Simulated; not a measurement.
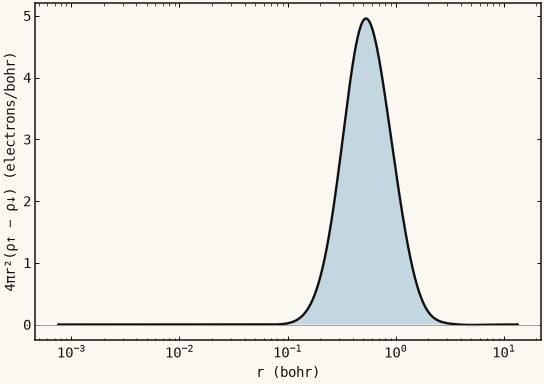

System: atomic dysprosium (Dy), configuration [Xe] 4f10 6s2 (high spin). Computed with the in-house radial solver: scalar-relativistic Kohn-Sham, LDA (Slater exchange, Perdew-Wang correlation), spin-polarised, spherical densities, point nucleus.

```
Z 66
configuration [Xe] 4f10 6s2
relativity scalar-relativistic
functional lda,pw
spin polarised
nucleus point
c 137.035999084
```

The plot shows the radial spin density.

What does the plot show?

The curve integrates to 4 unpaired electrons, held by 4f (+4). Its largest value, 4.96 electrons/bohr, lies near r = 0.53 bohr. Regions of the opposite sign hold 0.021 electrons in all, from the polarisation of filled shells.

The run behind this took 0.35 s (wall time) on one thread (processor not recorded).
